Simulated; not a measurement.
# CH2OSi2 (charge −1, doublet): what the fields show

Input file:

```
crystal:
  periodic: [false, false, false]
  atoms:
    - symbol: C
      position_ang: [1.290984, 1.140314, 0.191925]
    - symbol: O
      position_ang: [-1.445364, -2.616245, -0.069880]
    - symbol: Si
      position_ang: [-0.372170, 0.799794, -0.306347]
    - symbol: Si
      position_ang: [-0.208735, -1.677050, 0.185753]
    - symbol: H
      position_ang: [2.016068, 0.406036, 0.565928]
    - symbol: H
      position_ang: [1.705198, 2.158002, 0.150051]
basis:
  gaussian:
    orbitals: def2-TZVPD
total_charge: -1
magnetization:
  spin_polarized: true
  initial_magnetization: 1
hamiltonian:
  xc: pbe0
output: {forces: true, orbitals: {seedname: orbitals}}
```

Command:

```sh
dft run input.yaml --threads 2 --pin off --max-ram 4350MiB --events-out events.jsonl --progress --plain --runs-dir runs
```

Geometry: B3LYP-D3(BJ)/def2-SVPD.

Theory: isolated molecule in a Gaussian basis; Kohn-Sham density functional theory, functional PBE0.

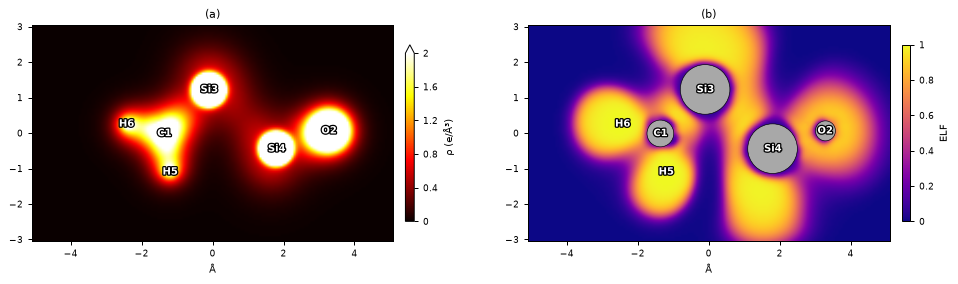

Figure 1. (a) total electron density; (b) ELF on the molecular plane. Grey discs cover the atomic cores in the ELF map.

Q: What does the map show?

A: The section cuts through C, O, Si and H sites.
Si–O (1.57 Å): the density is about 1.4 e/Å³ at the midpoint; the ELF peaks at about 0.85 between the atoms (a short, strongly polar bond).
C–Si (1.77 Å): the density is about 1.1 e/Å³ at the midpoint; the ELF peaks at about 0.95 between the atoms; localised, covalent bonding.
C–H (1.10 Å): ρ is about 1.9 e/Å³ halfway; the ELF climbs to about 1 towards the hydrogen, as it does in any bond to H; a covalent bond by its length.
The ELF also peaks beside Si4, O2 and Si3, away from the bonds: non-bonding electrons, paired or unpaired.

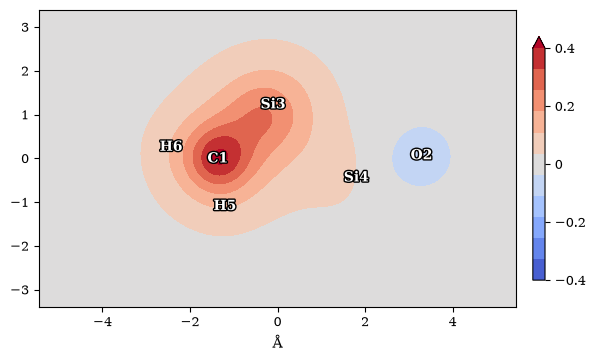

Figure 2. The HOMO (β) on a plane 0.8 Å above the molecular plane (values in Å⁻³ᐟ²; the overall sign is arbitrary).

Q: Where does this orbital lie, and at what energy?

A: By Hirshfeld shares it lies mainly on C1 (about 50 %) and Si3 (about 35 %); it changes sign across the molecular plane (π type); π-bonding across C1–Si3. Its energy is −2.00 eV.

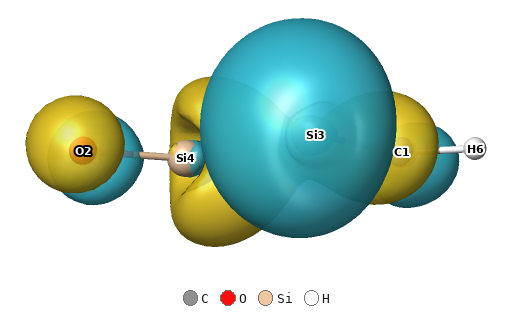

Figure 3. The HOMO−1 (β) at ±0.1 Å⁻³ᐟ² (yellow and cyan are the two phases), seen from one side.

Q: Where does this orbital lie, and at what energy?

A: By Hirshfeld shares it lies mainly on Si3 (about 55 %), Si4 (about 20 %), O2 (about 10 %) and C1 (about 10 %); it is symmetric in the molecular plane (an in-plane orbital: σ, lone-pair or in-plane π type). Its energy is −2.19 eV.

Run time: the run behind this (6 atoms in its input) took 6 s of wall time on 2 threads of Intel Xeon 6975P-C (Granite Rapids). The host was shared, so the time is rough. The program was a development build.
